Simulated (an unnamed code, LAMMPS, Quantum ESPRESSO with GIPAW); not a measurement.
# Melt-quench, DFT and GIPAW on a model amorphous germanium-doped silica

Which local units give which NMR lines? A small periodic model is made and every site computed. The system is an amorphous germanium-doped silica of 42 atoms, Ge3Si11O28.

## 1. A classical quench

A glass has no crystal structure to start from, so one is made by melting and cooling.

11 SiO2 and 3 GeO2 are placed at random in a cube, melted at 3000 K and cooled at 100 K/ps under a pair potential with partial charges, then annealed from 600 K and put through a short minimisation. The parameters are a working set for making starting structures, not a validated force field for this composition.

Contents of glass.data:

```
glass

42 atoms
3 atom types

0 8.5997 xlo xhi
0 8.5997 ylo yhi
0 8.5997 zlo zhi

Masses

1 28.085 # Si
2 72.630 # Ge
3 15.999 # O

Atoms # charge

1 1 2.4000 5.3676 0.9005 5.9100
2 1 2.4000 0.5956 3.2088 1.6443
3 1 2.4000 3.2145 5.1571 5.4069
4 1 2.4000 0.5291 3.4169 5.3775
5 1 2.4000 1.0164 5.0971 3.7423
6 1 2.4000 5.0912 7.5464 3.5147
7 1 2.4000 0.1091 0.4076 1.9119
8 1 2.4000 2.6250 3.7122 3.6307
9 1 2.4000 6.1061 2.3140 2.4937
10 1 2.4000 1.7863 4.8322 0.9785
11 1 2.4000 2.9669 7.2243 5.8155
12 2 2.4000 5.3982 6.2279 1.1297
13 2 2.4000 7.3961 4.7800 5.3998
14 2 2.4000 5.3440 7.0041 6.0776
15 3 -1.2000 8.1369 8.2934 8.0212
16 3 -1.2000 0.2398 6.1555 6.1752
17 3 -1.2000 0.3923 6.4494 0.9990
18 3 -1.2000 6.1702 2.0769 7.7688
19 3 -1.2000 2.6864 5.2583 2.8052
20 3 -1.2000 0.3679 8.3272 4.3592
21 3 -1.2000 7.0952 0.8275 1.0981
22 3 -1.2000 6.8233 1.0055 3.7260
23 3 -1.2000 2.6785 4.4722 7.1218
24 3 -1.2000 1.4253 2.5919 7.9834
[... 15 lines left out ...]
40 3 -1.2000 8.2066 1.7775 5.0506
41 3 -1.2000 1.1399 0.9381 5.8980
42 3 -1.2000 2.4176 2.6115 1.7821
```

Contents of in.glass:

```
units metal
atom_style charge
boundary p p p
read_data glass.data
pair_style hybrid/overlay coul/dsf 0.25 8.0 pedone 5.5
pair_coeff * * coul/dsf
pair_coeff 1 1 pedone 0 1 1 20 # Si-Si
pair_coeff 1 2 pedone 0 1 1 20 # Si-Ge
pair_coeff 1 3 pedone 0.340554 2.0067 2.1 1 # Si-O
pair_coeff 2 2 pedone 0 1 1 20 # Ge-Ge
pair_coeff 2 3 pedone 0.158118 2.29423 2.261313 5 # Ge-O
pair_coeff 3 3 pedone 0.042395 1.379316 3.618701 22 # O-O
neigh_modify every 1 delay 0 check yes one 4000
minimize 1e-6 1e-6 300 3000
reset_timestep 0
timestep 0.001
velocity all create 3000 5353 mom yes rot yes
thermo_style custom step temp pe press vol density
thermo 5000
fix 1 all nvt temp 3000 3000 0.1
run 20000
unfix 1
timestep 0.002
thermo 1125
dump 1 all custom 2700 quench.dump id type xs ys zs
dump_modify 1 sort id
fix 2 all nvt temp 3000 300 0.1
run 13500
unfix 2
undump 1
thermo 2500
fix 3 all npt temp 600 300 0.1 iso 1.0 1.0 1.0
run 15000
unfix 3
fix 4 all box/relax iso 0.0
minimize 1e-10 1e-8 2000 20000
write_dump all custom final.dump id type xs ys zs modify sort id
```

On the command line:

```bash
$ lmp -in in.glass -log none -nocite
```

Numbers of over 12 decimals in the logs are rounded to 6 here.

Output:

```text
LAMMPS
  orthogonal box = (0 0 0) to (8.5997 8.5997 8.5997)
  42 atoms
   Step          Temp          E_pair         E_mol          TotEng         Press
         0   0             -222.02975      0             -222.02975      326537.62
       130   0             -726.2741       0             -726.2741      -19138.161
Minimization stats:
  Stopping criterion = linesearch alpha is zero
  Energy initial, next-to-last, final =
     -222.029745310586  -726.274100350013  -726.274100350013
   Step          Temp          PotEng         Press          Volume        Density
         0   3000          -726.2741       7563.5413      635.98944      2.5451497
      5000   2549.0065     -719.8195       15850.617      635.98944      2.5451497
     10000   3301.9585     -716.34537      786.48611      635.98944      2.5451497
     15000   3426.2051     -712.4612      -6592.2837      635.98944      2.5451497
     20000   3052.0638     -711.99878     -13622.075      635.98944      2.5451497
   Step          Temp          PotEng         Press          Volume        Density
     20000   3052.0638     -711.99878     -13622.075      635.98944      2.5451497
     20250   2657.6927     -714.28231      30784.506      635.98944      2.5451497
     21375   2618.7309     -714.22668      19019.555      635.98944      2.5451497
     22500   1855.9349     -718.04591      22671.598      635.98944      2.5451497
     23625   2614.3511     -717.84992      5731.219       635.98944      2.5451497
     24750   1928.3398     -720.10355     -5927.3069      635.98944      2.5451497
     25875   1604.5745     -721.90437     -9791.3245      635.98944      2.5451497
     27000   1495.961      -722.2757      -53160.485      635.98944      2.5451497
     28125   1593.4654     -726.8613      -33949.339      635.98944      2.5451497
     29250   1028.9265     -727.15868     -34749.622      635.98944      2.5451497
     30375   985.88422     -727.98696     -20872.484      635.98944      2.5451497
     31500   689.88849     -729.52745     -54805.042      635.98944      2.5451497
     32625   608.45897     -730.15521     -14101.119      635.98944      2.5451497
     33500   407.6974      -731.34167     -31660.609      635.98944      2.5451497
   Step          Temp          PotEng         Press          Volume        Density
     33500   407.6974      -731.34167     -31660.609      635.98944      2.5451497
     35000   662.69662     -730.61873     -4613.3469      585.29673      2.7655859
     37500   542.64694     -731.37447     -319.06563      590.99896      2.7389022
     40000   441.94088     -732.00587     -522.52201      587.97362      2.7529949
     42500   465.20022     -731.60387     -20230.454      578.04906      2.8002612
     45000   370.84494     -732.05448      9873.8083      578.29854      2.7990532
     47500   333.41203     -732.2558      -4198.8197      587.62519      2.7546272
     48500   276.12069     -732.92387     -5359.6077      577.60125      2.8024322
WARNING: Energy due to 1 extra global DOFs will be included in minimizer energies
   Step          Temp          PotEng         Press          Volume        Density
     48500   276.12069     -732.92387     -5359.6077      577.60125      2.8024322
     48695   276.12069     -734.10965      2900.6684      570.89262      2.835364
Minimization stats:
  Stopping criterion = energy tolerance
  Energy initial, next-to-last, final =
     -732.923868462816  -734.109646692282  -734.109646756023
```

## 2. Relaxing the model

Shieldings move by ppm for hundredths of an ångström, so the atoms must first be relaxed by DFT. Cell and atoms are free.

This step: DFT, PBE, plane waves, PAW, scalar-relativistic, relaxation; PAW set soft_1 (unnamed code).

Contents of input.yaml:

```yaml
crystal:
  lattice:
    - [8.2956701626, 0.0, 0.0]
    - [0.0, 8.2956701626, 0.0]
    - [0.0, 0.0, 8.2956701626]
  atoms:
    - { symbol: Ge, position: [0.714353, 0.592541, 0.101343] }
    - { symbol: Ge, position: [0.632338, 0.225028, 0.585818] }
    - { symbol: Ge, position: [0.746512, 0.577588, 0.714723] }
    - { symbol: Si, position: [0.031229, 0.161286, 0.737058] }
    - { symbol: Si, position: [0.092986, 0.300282, 0.387309] }
    - { symbol: Si, position: [0.422391, 0.759413, 0.609822] }
    - { symbol: Si, position: [0.382221, 0.163501, 0.889423] }
    - { symbol: Si, position: [0.016419, 0.798521, 0.145283] }
    - { symbol: Si, position: [0.560321, 0.266708, 0.198578] }
    - { symbol: Si, position: [0.893043, 0.154179, 0.095622] }
    - { symbol: Si, position: [0.287997, 0.62537, 0.294007] }
    - { symbol: Si, position: [0.377595, 0.046153, 0.390797] }
    - { symbol: Si, position: [0.077196, 0.781182, 0.75915] }
    - { symbol: Si, position: [0.458439, 0.845564, 0.070589] }
    - { symbol: O, position: [0.921284, 0.186155, 0.903129] }
    - { symbol: O, position: [0.701069, 0.418767, 0.592064] }
    - { symbol: O, position: [0.068209, 0.768965, 0.956447] }
    - { symbol: O, position: [0.971767, 0.274101, 0.234691] }
    - { symbol: O, position: [0.409637, 0.664072, 0.437116] }
    - { symbol: O, position: [0.962148, 0.980819, 0.140018] }
    - { symbol: O, position: [0.035488, 0.282728, 0.576425] }
    - { symbol: O, position: [0.431293, 0.950506, 0.235255] }
    - { symbol: O, position: [0.254117, 0.724891, 0.699467] }
    - { symbol: O, position: [0.221448, 0.148666, 0.37973] }
    - { symbol: O, position: [0.411517, 0.94645, 0.547303] }
    - { symbol: O, position: [0.506664, 0.213824, 0.751272] }
    - { symbol: O, position: [0.887811, 0.660927, 0.185108] }
    - { symbol: O, position: [0.155089, 0.770251, 0.277494] }
    - { symbol: O, position: [0.58166, 0.705794, 0.696231] }
    - { symbol: O, position: [0.772611, 0.085854, 0.580627] }
    - { symbol: O, position: [0.400804, 0.968238, 0.934385] }
    - { symbol: O, position: [0.635346, 0.781278, 0.055784] }
    - { symbol: O, position: [0.374245, 0.666648, 0.119305] }
    - { symbol: O, position: [0.209246, 0.203364, 0.825211] }
    - { symbol: O, position: [0.618401, 0.446375, 0.20925] }
    - { symbol: O, position: [0.739798, 0.511714, 0.913023] }
    - { symbol: O, position: [0.521744, 0.201665, 0.391647] }
    - { symbol: O, position: [0.058807, 0.968617, 0.710968] }
    - { symbol: O, position: [0.704161, 0.161829, 0.131544] }
    - { symbol: O, position: [0.93, 0.671544, 0.695089] }
    - { symbol: O, position: [0.419742, 0.247977, 0.066659] }
    - { symbol: O, position: [0.197253, 0.46192, 0.342219] }
  symmetry: { detect: false }
kpoints:
  mp_grid: { grid: [2, 2, 2] }
scf:
  occupations: { method: fermi_dirac, width: 0.05 }
hamiltonian:
  xc: pbe
  pseudopotentials: { kind: paw, paw: { folder: soft_1 } }
output:
  forces: true
  stress: true
relax:
  f_tol: 0.04
  max_steps: 100
  escape_saddle: false
  cell: { stress_tol: 0.4, fix: [] }
```

On the command line:

```bash
$ dft run input.yaml --threads 5 --pin off --max-ram 12800MiB --backend cpu --events-out ev --progress --plain --runs-dir out
```

Output:

```text
Engine: dft, x86_64-unknown-linux-gnu
Pseudopotentials: kind: paw
Pseudopotential: Ge, paw, valence charge 14, recommended cutoff 420 eV (normal), soft_1/Ge.paw
Pseudopotential: Si, paw, valence charge 4, recommended cutoff 420 eV (normal), soft_1/Si.paw
Pseudopotential: O, paw, valence charge 6, recommended cutoff 420 eV (normal), soft_1/O.paw
Functional definition: PBE
  parameter kappa = 0.804
  parameter beta = 0.066725
  exchange = pbe_x(kappa = kappa, mu = beta*pi^2/3)
  correlation = pbe_c(beta = beta)
Crystal: 42 atoms, lattice volume = 570.893 Å³
Basis set: ecut = 420 eV, 11075 PW (Γ), exchange–correlation on 120×120×120 points (8 copies of the dense FFT grid, shifted against one another)
Bands: 169, of which v1, the nominal top of the filled ones, is band 127 counted from 1 (126 counted from 0)
Symmetry: 1 space group operations
k-points: 8
Non-local potential: Ge, projectors of the file, l = 0: 2, l = 1: 2, l = 2: 3, l = 3: 1
Non-local potential: Si, projectors of the file, l = 0: 2, l = 1: 2, l = 2: 1
Non-local potential: O, projectors of the file, l = 0: 2, l = 1: 2, l = 2: 1
PAW form: soft (Blöchl's): semilocal exchange-correlation on the pseudo side does not see the compensation charge
PAW one-centre angular grid: Ge, 590 points (default); XC on 64 Gauss nodes
PAW one-centre angular grid: Si, 110 points (default); XC on 64 Gauss nodes
PAW one-centre angular grid: O, 110 points (default); XC on 64 Gauss nodes
Initial density: superposition of atomic densities (chi_scale 0.1, normalization cell, long waves kept (reshape's long-wave potential 0.58 eV rms))
Initial wavefunctions: pseudopotential atomic-orbital guess
Functional: x = pbe(κ = 0.804, μ = 0.219515), c = pbe(β = 0.066725)
SCF iter   1: F=—  HF=-35819.372857 eV  |F-HF|=—  |Δ(HF+E_count)|=         —  Δρ=1.24e-1  dr2=7.86e1  ethr=3.10e-3  ⟨swp⟩=6.0  Hψ=6414  notcnv=0  defer=79
preconditioner: auto → Resta (q_TF=auto, 2.384 Å⁻¹)  ε∞=2.8  [insulator: Δε(μ)=4.294 eV  Ē_g=17.173 eV  σ=0.050 eV  W_gap=1.00  n_scr=122 (ndim 8)  ℏωp=23.3 eV  f_vac=0.114  D(μ)=0.00/eV (n_scr^D=0)  ε∞_Penn≈2.8]
SCF iter   2: F=—  HF=-35797.247433 eV  |F-HF|=—  |Δ(HF+E_count)|=    2.21e1  Δρ=4.45e-2  dr2=6.31e0  ethr=3.10e-3  ⟨swp⟩=3.0  Hψ=2648  notcnv=0  defer=300
SCF iter   3: F=—  HF=-35796.117444 eV  |F-HF|=—  |Δ(HF+E_count)|=    1.13e0  Δρ=2.00e-2  dr2=1.70e0  ethr=2.48e-3  ⟨swp⟩=2.1  Hψ=1613  notcnv=0  defer=300
SCF iter   4: F=—  HF=-35795.993476 eV  |F-HF|=—  |Δ(HF+E_count)|=   1.24e-1  Δρ=9.03e-3  dr2=4.04e-1  ethr=6.68e-4  ⟨swp⟩=3.2  Hψ=2142  notcnv=0  defer=300
SCF iter   5: F=—  HF=-35795.918091 eV  |F-HF|=—  |Δ(HF+E_count)|=   7.54e-2  Δρ=2.18e-3  dr2=2.71e-2  ethr=1.59e-4  ⟨swp⟩=2.4  Hψ=2536  notcnv=0  defer=299
SCF iter   6: F=—  HF=-35795.939461 eV  |F-HF|=—  |Δ(HF+E_count)|=   2.14e-2  Δρ=1.35e-3  dr2=8.74e-3  ethr=1.07e-5  ⟨swp⟩=2.0  Hψ=2106  notcnv=0  defer=299
SCF iter   7: F=—  HF=-35795.938678 eV  |F-HF|=—  |Δ(HF+E_count)|=   7.83e-4  Δρ=2.63e-4  dr2=4.89e-4  ethr=3.44e-6  ⟨swp⟩=2.0  Hψ=2069  notcnv=0  defer=299
SCF iter   8: F=—  HF=-35795.939199 eV  |F-HF|=—  |Δ(HF+E_count)|=   5.21e-4  Δρ=1.10e-4  dr2=6.93e-5  ethr=1.92e-7  ⟨swp⟩=2.0  Hψ=2115  notcnv=0  defer=299
SCF iter   9: F=—  HF=-35795.938666 eV  |F-HF|=—  |Δ(HF+E_count)|=   5.33e-4  Δρ=7.83e-5  dr2=2.68e-5  ethr=2.73e-8  ⟨swp⟩=2.0  Hψ=2053  notcnv=0  defer=299
SCF iter  10: F=—  HF=-35795.938661 eV  |F-HF|=—  |Δ(HF+E_count)|=   4.99e-6  Δρ=1.61e-5  dr2=1.49e-6  ethr=1.06e-8  ⟨swp⟩=2.0  Hψ=1989  notcnv=0  defer=299
SCF iter  11: F=—  HF=-35795.938662 eV  |F-HF|=—  |Δ(HF+E_count)|=   8.21e-7  Δρ=8.22e-6  dr2=3.01e-7  ethr=5.87e-10  ⟨swp⟩=2.0  Hψ=1989  notcnv=0  defer=299
SCF iter  12: F=-35795.938662 eV  HF=-35795.938662 eV  |F-HF|=1.91e-8  |Δ(HF+E_count)|=   6.51e-9  Δρ=2.51e-6  dr2=3.88e-8  ethr=3.94e-11  ⟨swp⟩=5.0  Hψ=4885  notcnv=0
[...]
Harris-Foulkes:  -35799.661743 eV  (|F-HF|=2.60e-9)
Internal energy: -35799.661743 eV  (E = F + TS)
E sigma→0 (E₀):  -35799.661743 eV
Fermi energy:    4.560260 eV
--- Per-component energies (eV) ---
  E_band       = -1655.529170
  E_kinetic    = 5549.339113
  E_local      = -23985.585300  (includes V_loc(G=0)·N_el)
  E_nonlocal   = 2379.442794
  E_hartree    = 9931.511816
  E_xc         = -2843.200065
  E_vxc        = -3283.855868  (∫ρ·V_xc dr)
  E_paw        = -16272.497406  (= ΣΔE_a)
  E_vpaw       = -2177.915087  (= ΣTr[D̂ρ^β])
  E_aug_tail   = 0.022787  (compensation charges beyond the density's cutoff)
  E_ewald      = -10558.695482
  E_smearing   = -0.000000  (= −TS)
  E_closure    = -0.000000  (closes the sum)
  Σ components = -35799.661743   (vs F -35799.661743, Δ=0.00e0)
--- Forces (eV/Å), atoms counted from 1 ---
  atom   1  Ge    -0.00665246     0.00082383    -0.01174487
  atom   2  Ge    -0.00328209    -0.00827363    -0.00984190
  atom   3  Ge    -0.02403890     0.00557190     0.00282375
  atom   4  Si    -0.01899253    -0.00313659    -0.00559595
  atom   5  Si     0.00633570    -0.00819355     0.00315107
  atom   6  Si     0.01088062     0.00844102     0.02142002
  atom   7  Si     0.01757394    -0.00405564    -0.00959268
  atom   8  Si     0.00616567     0.00502107     0.00157149
  atom   9  Si    -0.00810665    -0.00178447     0.00890961
  atom  10  Si    -0.01020661    -0.00309431    -0.00385886
  atom  11  Si     0.00641871    -0.00083734     0.00417211
  atom  12  Si     0.00769229    -0.00205558     0.01120938
  atom  13  Si     0.00071269    -0.00362999    -0.00803788
  atom  14  Si    -0.00458777    -0.00559524    -0.01098434
[...]
atom  38  O      0.00110682     0.01162163     0.00301169
  atom  39  O      0.00690313    -0.00072521    -0.00237545
  atom  40  O      0.02089481     0.00741847     0.00092713
  atom  41  O      0.00229497     0.00071456    -0.00185449
  atom  42  O      0.00011248     0.00293610     0.00022867
  max |Σ_I F_I| component: 2.32e-5 eV/Å
--- Stress (GPa, compression-positive) ---
        0.010960      -0.005996       0.001736
       -0.005992       0.019544       0.034496
        0.001737       0.034498      -0.024655
  P = ⅓ Tr σ = 0.0019 GPa (0.019 kbar)
--- Relaxed structure (13 steps of the walk, 11 accepted, 2 SCFs on fresh bases) ---
  F+E_penalty+E_count = -35799.66174319 eV   max|allowed force component| = 2.404e-2 eV/Å   (the final SCF, on the basis selected at the relaxed cell)
  cell:  # Å, volume = 580.6143 Å³
    - [8.594224, -0.086092, -0.123648]
    - [-0.086092, 8.512884, 0.378086]
    - [-0.123648, 0.378086, 7.955317]
  atoms:
    - { symbol: Ge, position: [0.711734, 0.600739, 0.100668] }
    - { symbol: Ge, position: [0.667104, 0.245728, 0.612722] }
    - { symbol: Ge, position: [0.732015, 0.595382, 0.713265] }
    - { symbol: Si, position: [0.029021, 0.156298, 0.724159] }
    - { symbol: Si, position: [0.121745, 0.282702, 0.364727] }
    - { symbol: Si, position: [0.391165, 0.745815, 0.620230] }
    - { symbol: Si, position: [0.380681, 0.159514, 0.882549] }
    - { symbol: Si, position: [-0.00456202, 0.789244, 0.155367] }
    - { symbol: Si, position: [0.574496, 0.271009, 0.183538] }
    - { symbol: Si, position: [0.900942, 0.151002, 0.092230] }
    - { symbol: Si, position: [0.273751, 0.627054, 0.292875] }
    - { symbol: Si, position: [0.400841, 0.046080, 0.393797] }
    - { symbol: Si, position: [0.056845, 0.785426, 0.760002] }
    - { symbol: Si, position: [0.460144, 0.845799, 0.080916] }
    - { symbol: O, position: [0.933569, 0.196147, 0.894919] }
    - { symbol: O, position: [0.712194, 0.448966, 0.570135] }
    - { symbol: O, position: [0.039604, 0.755464, 0.964447] }
    - { symbol: O, position: [0.987753, 0.265835, 0.218908] }
    - { symbol: O, position: [0.390197, 0.648478, 0.453760] }
    - { symbol: O, position: [0.940076, 0.968951, 0.156054] }
    - { symbol: O, position: [0.057416, 0.283225, 0.553480] }
    - { symbol: O, position: [0.455400, 0.941822, 0.248330] }
    - { symbol: O, position: [0.225727, 0.711337, 0.715260] }
    - { symbol: O, position: [0.237610, 0.132378, 0.359203] }
    - { symbol: O, position: [0.408978, 0.937516, 0.569709] }
    - { symbol: O, position: [0.505576, 0.229712, 0.741151] }
    - { symbol: O, position: [0.871486, 0.651833, 0.226056] }
    - { symbol: O, position: [0.138359, 0.759354, 0.293494] }
[...]
- { symbol: O, position: [0.060142, 0.970394, 0.697134] }
    - { symbol: O, position: [0.715128, 0.174530, 0.117583] }
    - { symbol: O, position: [0.905687, 0.702952, 0.665340] }
    - { symbol: O, position: [0.424636, 0.245667, 0.058579] }
    - { symbol: O, position: [0.214962, 0.445883, 0.304466] }
[key lines of the parts left out:]
SCF converged after 4 iterations
Free energy (F): -35799.661743 eV
```

It took 4.1 min on 5 threads; peak memory 2.6 GiB.

Relaxation path:

```
step  energy less that of the first step (eV)  largest force component (eV/Å)  pressure (GPa)  volume (Å³)
   1                                   0.0000                          1.9059            5.92       570.89
   2                                  -1.9210                          1.6434            2.55       583.60
   3                                  -3.1770                          0.9168           -0.26       585.78
   4                                  -3.5236                          0.5608           -0.14       580.30
   5                                  -3.5781                          0.4183            0.07       579.41
   6                                  -3.6014                          0.2136           -0.09       578.90
   7                                  -3.6132                          0.0770            0.05       578.02
   8                                  -3.6139                          0.2015           -0.03       577.68
   9                                  -3.6166                          0.0876            0.01       577.62
  10                                  -3.6168                          0.0628            0.02       577.22
  11                                  -3.6179                          0.0263           -0.02       577.48
 12*                                  -3.7138                          0.0263            0.21       577.48
  13                                  -3.7168                          0.0621            0.07       579.74
  14                                  -3.7157                          0.0241            0.00       580.61
 15*                                  -3.7231                          0.0240            0.00       580.61
```

Relaxation steps marked * repeat the geometry before them on a plane-wave basis chosen anew for their cell, so energy and pressure can jump there. Relaxation steps 8, 10 were tried and not accepted.

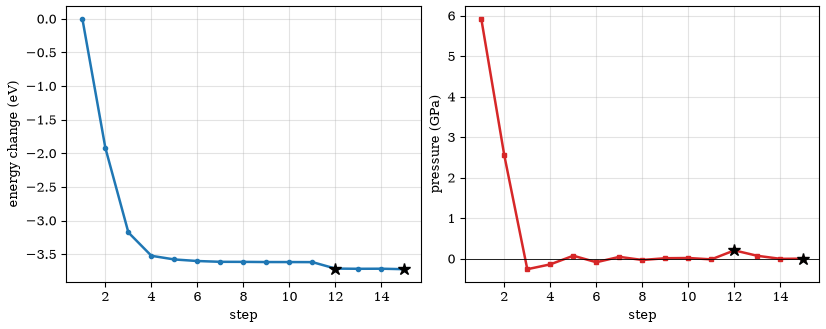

Energy and pressure along the relaxation. Stars mark steps on a basis chosen anew.

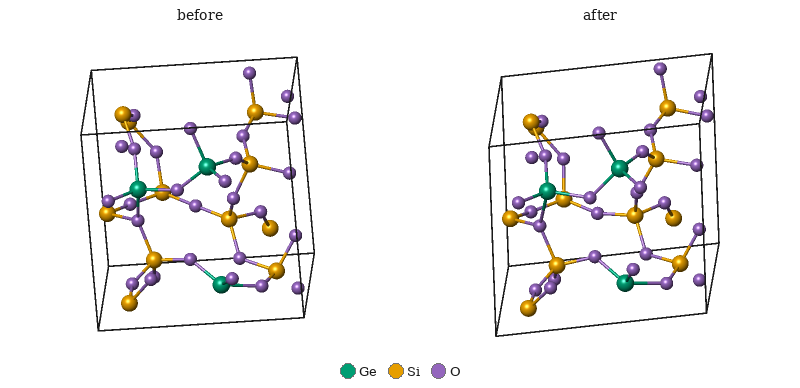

Before and after, at one scale. Bonds to atoms that aren't drawn are left out.

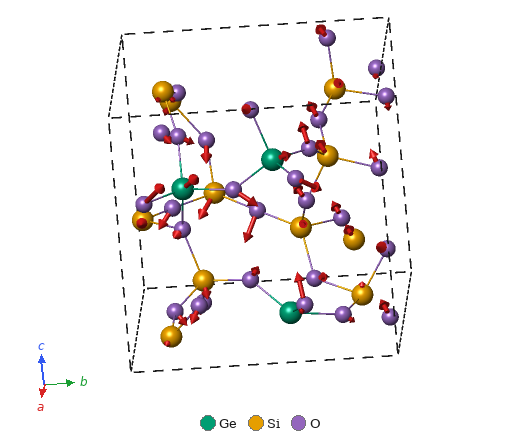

Displacements in the relaxation, exaggerated, measured against the changing cell; the longest in the cell stands for 0.56 Å. Bonds to atoms that aren't drawn are left out.

```
     cell as run  before  after  change
           a (Å)   8.296  8.596  +3.6 %
           b (Å)   8.296  8.522  +2.7 %
           c (Å)   8.296  7.965  -4.0 %
           α (°)   90.00  84.73  -5.9 %
           β (°)   90.00  91.74  +1.9 %
           γ (°)   90.00  91.19  +1.3 %
volume (Å³/atom)   13.59  13.82  +1.7 %
```

The atoms that moved most (Å, as changes of fractional coordinates times the final cell):

```
atom      dx      dy      dz  length
 O30   0.354   0.272   0.336   0.559
 Ge2   0.294   0.183   0.218   0.409
 O40  -0.208   0.258  -0.222   0.399
 O42   0.158  -0.152  -0.309   0.379
 O27  -0.145  -0.061   0.324   0.360
 Si5   0.251  -0.161  -0.190   0.354
 O29  -0.259  -0.087   0.223   0.353
 O16   0.096   0.248  -0.164   0.312
```

[end of part 1 of 3]

[Banner, clock, file and message-heading lines were taken out of the pw.x and gipaw.x logs.]

[Logs are printed without paths, hosts, clocks, repeated set-up lines and the standing remarks that a program may print on its own settings, such as how far it seeks lower states.]

[Hosts, paths, dates, database ids (printed as entryN), source tags and the programs' standing remarks are cut or masked in the printed files.]

[Where a shifted k mesh is named, it is that of the shielding runs; field gradients and relaxations by the unnamed code can have run on the unshifted mesh.]

[This study's Quantum ESPRESSO runs used a patched development version (8.0dev).]
